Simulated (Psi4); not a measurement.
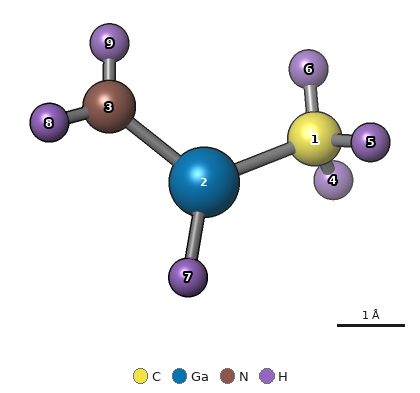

**Figure 1.** The input geometry (ball-and-stick view, seen at a tilt; atoms are numbered from 1 in the order of the input). Sticks mark near contacts. Bond lengths as drawn: C–Ga 1.96 Å, C–H 1.10 Å, Ga–H 1.57 Å, Ga–N 1.82 Å and H–N 1.01 Å.

## CH$_{6}$GaN (charge −1): single-point calculation

CH$_{6}$GaN, charge −1, multiplicity 2, computed with PBE0/def2-SVPD, UKS (Psi4 1.11).

The geometry was optimised with PBE0/def2-SVPD.

**The input (input.in)**
```
memory 1600 mb

molecule m {
  -1 2
  C
  Ga 1 1.960426
  N 2 1.822555 1 118.20231
  H 1 1.100798 2 110.68376 3 -120.6739
  H 1 1.10078 4 106.87897 2 120.61826
  H 1 1.099221 5 108.22711 4 -116.35458
  H 2 1.565848 3 115.32942 1 -179.9804
  H 3 1.010475 2 124.23995 7 0.00561
  H 3 1.010846 8 111.33716 2 -179.99702
  symmetry c1
}

set globals {
  reference uks
}

energy('pbe0/def2-SVPD')
```

Command:
```bash
psi4 input.in input.out -n 1
```

**The program's output**
```
Psi4 1.11 release

   => Loading Basis Set <=

    Name: DEF2-SVPD
    Role: ORBITAL
    Keyword: BASIS

         ---------------------------------------------------------
                                   SCF
                              UKS Reference
                        1 Threads,   1525 MiB Core
         ---------------------------------------------------------

  ==> Geometry <==

    Molecular point group: c1
    Full point group: C1

    Geometry (in Angstrom), charge = -1, multiplicity = 2:

       Center              X                  Y                   Z               Mass
    ------------   -----------------  -----------------  -----------------  -----------------
         C           -0.000007770237     0.251894570084    -1.808200744266    12.000000000000
         GA          -0.000007770237     0.251894570084     0.152225255734    68.925573500000
         N           -0.000007770237    -1.354294718591     1.013539772604    14.003074004430
         H            0.885746351701     0.777271291847    -2.197013260142     1.007825032230
         H           -0.882615812014     0.782348792954    -2.197222556547     1.007825032230
         H           -0.002810892688    -0.767620562603    -2.219136071984     1.007825032230
         H            0.000476386119     1.511127799311     1.082930041962     1.007825032230
         H            0.000196197991    -1.460578293343     2.018409657594     1.007825032230
         H           -0.000260340092    -2.251943845658     0.548743455277     1.007825032230

  Running in c1 symmetry.

  Rotational constants: A =      0.57616  B =      0.18405  C =      0.14322 [cm^-1]
  Rotational constants: A =  17272.98297  B =   5517.55067  C =   4293.73241 [MHz]
  Nuclear repulsion =  188.313995073571675

  Charge       = -1
  Multiplicity = 2
  Electrons    = 51
  Nalpha       = 26
  Nbeta        = 25

  ==> Algorithm <==

  SCF Algorithm Type is DF.
  DIIS enabled.
  MOM disabled.
  Fractional occupation disabled.
  Guess Type is SAD.
  Energy threshold   = 1.00e-06
  Density threshold  = 1.00e-06
  Integral threshold = 1.00e-12

  ==> Primary Basis <==

  Basis Set: DEF2-SVPD
    Blend: DEF2-SVPD
    Number of shells: 54
    Number of basis functions: 126
    Number of Cartesian functions: 134
    Spherical Harmonics?: true
    Max angular momentum: 2

  ==> DFT Potential <==

   => LibXC <=

    Version 7.1.2

   => Composite Functional: PBE0 <=

    PBE0 Hyb-GGA Exchange-Correlation Functional

    Deriv               =              1
    GGA                 =           TRUE
    Meta                =          FALSE

    Exchange Hybrid     =           TRUE
    MP2 Hybrid          =          FALSE

   => Exchange Functionals <=

    0.7500   Perdew, Burke & Ernzerhof

   => Exact (HF) Exchange <=

    0.2500               HF

   => Correlation Functionals <=

    1.0000   Perdew, Burke & Ernzerhof

   => LibXC Density Thresholds  <==

    XC_HYB_GGA_XC_PBEH:  1.00E-15

   => Molecular Quadrature <=

    Radial Scheme          =       TREUTLER
    Pruning Scheme         =           NONE
    Nuclear Scheme         =       TREUTLER

    Blocking Scheme        =         OCTREE
    BS radius alpha        =              1
    Pruning alpha          =              1
    Radial Points          =             75
    Spherical Points       =            302
    Total Points           =         196138
    Total Blocks           =           1529
    Max Points             =            256
    Max Functions          =            125
    Weights Tolerance      =       1.00E-15

   => Loading Basis Set <=

    Name: (DEF2-SVPD AUX)
    Role: JKFIT
    Keyword: DF_BASIS_SCF

  ==> Integral Setup <==

  DFHelper Memory: AOs need 0.068 GiB; user supplied 0.530 GiB.
  SCF_SUBTYPE=INCORE selected. In-core MEM_DF algorithm will be used.
  Using in-core AOs.

  ==> MemDFJK: Density-Fitted J/K Matrices <==

    J tasked:                   Yes
    K tasked:                   Yes
    wK tasked:                   No
    Memory [MiB]:               542
    Algorithm:                 Core
    Schwarz Cutoff:           1E-12
    Mask sparsity (%):       0.5291
    Fitting Condition:        1E-10

   => Auxiliary Basis Set <=

  Basis Set: (DEF2-SVPD AUX)
    Blend: DEF2-UNIVERSAL-JKFIT
    Number of shells: 146
    Number of basis functions: 526
    Number of Cartesian functions: 673
    Spherical Harmonics?: true
    Max angular momentum: 5

  Cached 100.0% of DFT collocation blocks in 0.587 [GiB].

  Minimum eigenvalue in the overlap matrix is 1.5688201410E-04.
  Reciprocal condition number of the overlap matrix is 1.9341259728E-05.
    Using symmetric orthogonalization.

  ==> Pre-Iterations <==

  SCF Guess: Superposition of Atomic Densities via on-the-fly atomic UHF (no occupation information).

   -------------------------
    Irrep   Nso     Nmo
   -------------------------
     A        126     126
   -------------------------
    Total     126     126
   -------------------------

  ==> Iterations <==

                           Total Energy        Delta E     RMS |[F,P]|

   @DF-UKS iter SAD: -2016.91486572560166   -2.01691e+03   0.00000e+00
   @DF-UKS iter   1: -2018.28230821437251   -1.36744e+00   2.18480e-02 DIIS/ADIIS
   @DF-UKS iter   2: -1958.12733962179664    6.01550e+01   6.06751e-02 DIIS/ADIIS
   @DF-UKS iter   3: -2020.41113130522763   -6.22838e+01   5.58369e-03 DIIS/ADIIS
   @DF-UKS iter   4: -2020.48013824560371   -6.90069e-02   3.87380e-03 DIIS/ADIIS
   @DF-UKS iter   5: -2020.61308779382739   -1.32950e-01   9.49211e-04 DIIS/ADIIS
   @DF-UKS iter   6: -2020.62173103814507   -8.64324e-03   4.22981e-04 DIIS/ADIIS
   @DF-UKS iter   7: -2020.62291264061628   -1.18160e-03   1.79401e-04 DIIS/ADIIS
   @DF-UKS iter   8: -2020.62313648457098   -2.23844e-04   5.77656e-05 DIIS
   @DF-UKS iter   9: -2020.62318061755946   -4.41330e-05   1.24792e-05 DIIS
   @DF-UKS iter  10: -2020.62318529107370   -4.67351e-06   5.59339e-06 DIIS
   @DF-UKS iter  11: -2020.62318608405826   -7.92985e-07   2.41427e-06 DIIS
   @DF-UKS iter  12: -2020.62318624298086   -1.58923e-07   4.39438e-07 DIIS
  Energy and wave function converged.

  ==> Post-Iterations <==

   Electrons on quadrature grid:
      Nalpha   =   25.9999786126 ; deviation = -2.139e-05
      Nbeta    =   25.0000092102 ; deviation = 9.210e-06
      Ntotal   =   50.9999878229 ; deviation = -1.218e-05

   @Spin Contamination Metric:   2.884090304E-04
   @S^2 Expected:                7.500000000E-01
   @S^2 Observed:                7.502884090E-01
   @S   Expected:                5.000000000E-01
   @S   Observed:                5.000000000E-01

    Orbital Energies [Eh]
    ---------------------

    Alpha Occupied:

       1A   -372.704339     2A    -45.869170     3A    -40.597116
       4A    -40.593349     5A    -40.592989     6A    -14.219072
       7A    -10.077043     8A     -5.392956     9A     -3.667837
      10A     -3.658348    11A     -3.657520    12A     -0.717355
      13A     -0.692728    14A     -0.689637    15A     -0.688513
      16A     -0.686894    17A     -0.657706    18A     -0.549175
      19A     -0.337032    20A     -0.314779    21A     -0.267923
      22A     -0.264735    23A     -0.196464    24A     -0.154256
      25A     -0.118673    26A      0.074402

    Alpha Virtual:

      27A      0.124529    28A      0.143907    29A      0.174831
      30A      0.181925    31A      0.193085    32A      0.197023
      33A      0.198851    34A      0.208352    35A      0.248774
      36A      0.261019    37A      0.272280    38A      0.279843
      39A      0.287976    40A      0.298235    41A      0.329481
      42A      0.329877    43A      0.337998    44A      0.356578
      45A      0.358133    46A      0.378519    47A      0.382841
      48A      0.403401    49A      0.435701    50A      0.438652
      51A      0.446565    52A      0.473361    53A      0.481643
      54A      0.482309    55A      0.489564    56A      0.492579
      57A      0.509527    58A      0.509704    59A      0.520980
      60A      0.533663    61A      0.557780    62A      0.558063
      63A      0.567514    64A      0.583917    65A      0.604464
      66A      0.612142    67A      0.637999    68A      0.660847
      69A      0.686945    70A      0.708004    71A      0.745039
      72A      0.752603    73A      0.784083    74A      0.811999
      75A      0.866031    76A      0.870347    77A      0.890499
      78A      0.901157    79A      1.011631    80A      1.056540
      81A      1.056661    82A      1.083879    83A      1.139008
      84A      1.167194    85A      1.171215    86A      1.173786
      87A      1.232303    88A      1.246073    89A      1.270802
      90A      1.330891    91A      1.480876    92A      1.690464
      93A      1.704426    94A      1.790832    95A      1.815910
      96A      1.829097    97A      1.865650    98A      1.912322
      99A      1.928231   100A      1.936381   101A      2.000075
     102A      2.038610   103A      2.040433   104A      2.087103
     105A      2.144629   106A      2.151411   107A      2.166840
     108A      2.266443   109A      2.351922   110A      2.399335
     111A      2.431530   112A      2.445624   113A      2.472586
     114A      2.568105   115A      2.623881   116A      2.659066
     117A      2.682066   118A      2.710897   119A      2.772806
     120A      2.828721   121A      2.947963   122A      3.161993
     123A      3.232685   124A      3.248464   125A      3.418926
     126A      3.669186

    Beta Occupied:

       1A   -372.704330     2A    -45.869116     3A    -40.597037
       4A    -40.593292     5A    -40.592965     6A    -14.218363
       7A    -10.076165     8A     -5.392866     9A     -3.667671
      10A     -3.658245    11A     -3.657473    12A     -0.716751
      13A     -0.692334    14A     -0.689572    15A     -0.688453
      16A     -0.686714    17A     -0.656773    18A     -0.547762
      19A     -0.335711    20A     -0.313393    21A     -0.266734
      22A     -0.263489    23A     -0.194678    24A     -0.151948
      25A     -0.117762

    Beta Virtual:

      26A      0.118763    27A      0.126508    28A      0.153255
      29A      0.177848    30A      0.193053    31A      0.202460
      32A      0.206913    33A      0.206937    34A      0.217244
      35A      0.253643    36A      0.268618    37A      0.276897
      38A      0.287287    39A      0.292025    40A      0.303530
      41A      0.332680    42A      0.335882    43A      0.343525
      44A      0.360831    45A      0.362602    46A      0.383112
      47A      0.389079    48A      0.408961    49A      0.443046
      50A      0.444236    51A      0.450739    52A      0.478101
      53A      0.486706    54A      0.487331    55A      0.494255
      56A      0.496655    57A      0.513498    58A      0.514024
      59A      0.524913    60A      0.538371    61A      0.560820
      62A      0.563278    63A      0.570621    64A      0.586976
      65A      0.607371    66A      0.616043    67A      0.640268
      68A      0.663564    69A      0.690535    70A      0.711237
      71A      0.747964    72A      0.755416    73A      0.786011
      74A      0.815338    75A      0.868037    76A      0.872569
      77A      0.893011    78A      0.903207    79A      1.013570
      80A      1.059037    81A      1.059445    82A      1.086655
      83A      1.140763    84A      1.171287    85A      1.173037
      86A      1.175254    87A      1.233864    88A      1.248856
      89A      1.272655    90A      1.333441    91A      1.482760
      92A      1.691593    93A      1.705428    94A      1.793013
      95A      1.816951    96A      1.830787    97A      1.867544
      98A      1.915079    99A      1.930695   100A      1.938591
     101A      2.001561   102A      2.040263   103A      2.041878
     104A      2.089208   105A      2.146452   106A      2.152655
     107A      2.168509   108A      2.268882   109A      2.353262
     110A      2.400169   111A      2.432849   112A      2.446360
     113A      2.474316   114A      2.569921   115A      2.624994
     116A      2.660120   117A      2.683309   118A      2.711678
     119A      2.773881   120A      2.829494   121A      2.949469
     122A      3.163152   123A      3.234116   124A      3.249773
     125A      3.420323   126A      3.670595

    Final Occupation by Irrep:
              A
    DOCC [    25 ]
    SOCC [     1 ]
    NA   [    26 ]
    NB   [    25 ]

  @DF-UKS Final Energy: -2020.62318624298086

   => Energetics <=

    Nuclear Repulsion Energy =            188.3139950735716752
    One-Electron Energy =               -3195.8672264134656871
    Two-Electron Energy =                1054.4276653630224700
    DFT Exchange-Correlation Energy =     -67.4976202661093936
    Empirical Dispersion Energy =           0.0000000000000000
    VV10 Nonlocal Energy =                  0.0000000000000000
    Total Energy =                      -2020.6231862429808643

  UHF NO Occupations:
  HONO-2 :   24  A 1.9999636
  HONO-1 :   25  A 1.9999396
  HONO-0 :   26  A 1.0000000
  LUNO+0 :   27  A 0.0000604
  LUNO+1 :   28  A 0.0000364
  LUNO+2 :   29  A 0.0000193
  LUNO+3 :   30  A 0.0000103

Computation Completed

Properties will be evaluated at   0.000000,   0.000000,   0.000000 [a0]

Properties computed using the SCF density matrix

 Multipole Moments:

 ------------------------------------------------------------------------------------
     Multipole            Electronic (a.u.)      Nuclear  (a.u.)        Total (a.u.)
 ------------------------------------------------------------------------------------

 L = 1.  Multiply by 2.5417464519 to convert [e a0] to [Debye]
 Dipole X            :          0.0046643            0.0007370            0.0054013
 Dipole Y            :          3.0354454           -2.9656582            0.0697871
 Dipole Z            :          3.2162622           -3.7770558           -0.5607936
 Magnitude           :                                                    0.5651450

 ------------------------------------------------------------------------------------

	total time  =         13 seconds =       0.22 minutes

    Psi4 run time: 0:00:12.86
```

**Results in brief**

```json
{"quantity": "outcome", "value": "converged"}
{"quantity": "total energy", "value": "−2020.623186 hartree"}
{"quantity": "basis functions", "value": "126"}
{"quantity": "⟨S²⟩", "value": "0.750"}
{"quantity": "hardware", "value": "1 thread of Intel Xeon (Granite Rapids), 64 GiB of memory available, shared host"}
{"quantity": "wall time", "value": "14 s"}
{"quantity": "peak memory", "value": "0.89 GiB"}
```

**Notes**

Further notes kept with the run: unbound anion.
